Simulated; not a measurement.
# Mg2ZnO3: from a guess to a relaxed structure

Where does this trial cell of Mg2ZnO3 go when cell and atoms are let free?

Program: an electronic-structure code. Level of theory: DFT PBE, scalar-relativistic, plane waves, PAW. These are calculated values, not measurements.

### Step 1. Starting point

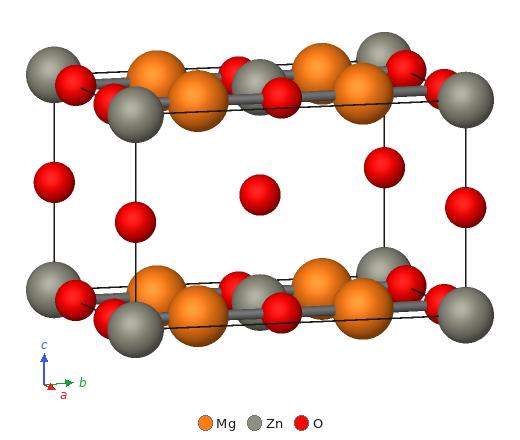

Start, viewed slightly off an axis; magnesium orange, zinc grey, oxygen red. Atoms on the faces are drawn again on the opposite ones. The cell drawn here is the conventional one.

Coordinates:

```
Mg Zn O
1.0
     2.67437   -3.27207    0.00000
     2.67437    3.27207    0.00000
     0.00000    0.00000    4.12788
Mg Zn O
2 1 3
Direct
  0.00000 0.50000 0.00000
  0.50000 0.00000 0.00000
  0.00000 0.00000 0.00000
  0.26356 0.26356 0.00000
  0.73644 0.73644 0.00000
  0.00000 0.00000 0.50000
```

The cell is invented: random cell by space group and Wyckoff sites (Cmmm, No. 65). The dimensions are guesses.

### Step 2. The guess as it stands, on a coarse mesh

input.yaml

```yaml
crystal:
  lattice:
    - [2.67437068, -3.2720696, 0.0]
    - [2.67437068, 3.2720696, 0.0]
    - [0.0, 0.0, 4.12788347]
  atoms:
    - { symbol: Mg, position: [0.0, 0.5, 0.0] }
    - { symbol: Mg, position: [0.5, 0.0, 0.0] }
    - { symbol: Zn, position: [0.0, 0.0, 0.0] }
    - { symbol: O, position: [0.26356172, 0.26356172, 0.0] }
    - { symbol: O, position: [0.73643828, 0.73643828, 0.0] }
    - { symbol: O, position: [0.0, 0.0, 0.5] }
basis:
  ecutwfc: 420
kpoints:
  mp_grid: { grid: [4, 4, 4] }
hamiltonian:
  xc: pbe
scf:
  occupations: { method: gaussian, width: 0.1 }
  lower_state_search: "off"
output:
  forces: true
  stress: true
  eigenvalues: true
```

Command:

```
$ dft run input.yaml --threads 1 --pin off --max-ram 2560MiB --backend cpu --events-out ev --progress --plain --runs-dir out
```

Standard output, cut to the lines that bear on the results:

```text
Warning: RAYON_NUM_THREADS=1 ignored (pool sized by the plan → 1); use --threads N
[...]
Pseudopotentials: kind: paw
Pseudopotential: Mg, paw, valence charge 10, recommended cutoff 420 eV (normal), Mg.paw
Pseudopotential: Zn, paw, valence charge 12, recommended cutoff 420 eV (normal), Zn.paw
Pseudopotential: O, paw, valence charge 6, recommended cutoff 420 eV (normal), O.paw
Functional definition: PBE
[...]
Crystal: 6 atoms, lattice volume = 72.244 Å³
Basis set: ecut = 420 eV, 1383 PW (Γ), exchange–correlation on 60×60×60 points (8 copies of the dense FFT grid, shifted against one another)
Bands: 31, of which v1, the nominal top of the filled ones, is band 25 counted from 1 (24 counted from 0)
Symmetry: 8 space group operations
[...]
SCF converged after 8 iterations
Free energy (F): -8852.242973 eV
[...]
E sigma→0 (E₀):  -8852.240147 eV
Entropy (-TS):   -0.005653 eV (-0.942 meV/atom)
Fermi energy:    8.393923 eV
[...]
--- Forces (eV/Å), atoms counted from 1 ---
  atom   1  Mg    -0.00000000     0.00000000     0.00000000
  atom   2  Mg     0.00000000     0.00000000     0.00000000
  atom   3  Zn     0.00000000     0.00000000     0.00000000
  atom   4  O     25.04331682    -0.00000000    -0.00000000
  atom   5  O    -25.04331682     0.00000000     0.00000000
  atom   6  O     -0.00000000     0.00000000     0.00000000
[...]
--- Stress (GPa, compression-positive) ---
      209.990537       0.000000      -0.000000
        0.000000     119.637871       0.000000
       -0.000000       0.000000      10.255377
  P = ⅓ Tr σ = 113.2946 GPa (1132.946 kbar)
--- Band table (eV; the first three rows and the last of 21) ---
[...]
```

Run time: 4 s. Hardware: 1 thread of Intel Xeon at 2.70GHz, shared host; peak memory 0.37 GiB.

Read-out: pressure 113.3 GPa, largest force 25.04 eV/Å, gap on this mesh none (metal). A guess like this is first relaxed loosely on the coarse mesh.

### Step 3. Spin check on a coarse mesh

Changes to input.yaml since step 2:

```diff
@@ -9,5 +9,5 @@
     - { symbol: Zn, position: [0.0, 0.0, 0.0] }
-    - { symbol: O, position: [0.26356172, 0.26356172, 0.0] }
-    - { symbol: O, position: [0.73643828, 0.73643828, 0.0] }
-    - { symbol: O, position: [0.0, 0.0, 0.5] }
+    - { symbol: O, position: [0.26356172, 0.26356172, 0.0], spin: 1.0 }
+    - { symbol: O, position: [0.73643828, 0.73643828, 0.0], spin: 1.0 }
+    - { symbol: O, position: [0.0, 0.0, 0.5], spin: 1.0 }
 basis:
@@ -25 +25,4 @@
   eigenvalues: true
+  populations: true
+magnetization:
+  spin_polarized: true
```

Command:

```
$ dft run input.yaml --threads 1 --pin off --max-ram 2560MiB --backend cpu --events-out ev --progress --plain --runs-dir out
```

Standard output, cut to the lines that bear on the results:

```text
[...]
SCF converged after 23 iterations
Magnetization: 0.0000 μB (25.0000 up, 25.0000 down)
Absolute magnetization: 0.0000 μB (∫|ρ↑−ρ↓|, with the PAW one-centre terms)
Spin contamination: 0.0000 ħ² per cell (⟨S²⟩ above its minimum at these occupations)
[...]
       -0.000000       0.000000      10.255289
  P = ⅓ Tr σ = 113.2945 GPa (1132.945 kbar)
--- Band table (eV; the first three rows and the last of 42) ---
[...]
--- Löwdin populations: 6 sites ---
  site symbol       q [e]    m [muB]
     0     Mg      8.4966    -0.0000
     1     Mg      8.4966    -0.0000
     2     Zn     10.4381     0.0000
     3      O      7.3847     0.0000
     4      O      7.3847     0.0000
     5      O      7.1641     0.0000
  spilling = 0.012704 (of n_electrons = 50.000000)
```

It took 18 s on 1 thread of Intel Xeon at 2.70GHz, shared host; peak memory 0.41 GiB.

By site:

| atom | Löwdin electrons |
| --- | --- |
| Mg1 | 8.50 |
| Mg2 | 8.50 |
| Zn3 | 10.44 |
| O4 | 7.38 |
| O5 | 7.38 |
| O6 | 7.16 |

The Löwdin counts miss 0.64 of the 50 electrons, which the atomic orbitals do not span, so they are no charges.

The same cell is solved with trial moments on O. The largest site moment that stays is 0.00 μB and the cell's total 0.00 μB. The workflow keeps spin only above 0.25 μB on a site, so the next run goes without spin.

(Continued in part 2 of 4.)
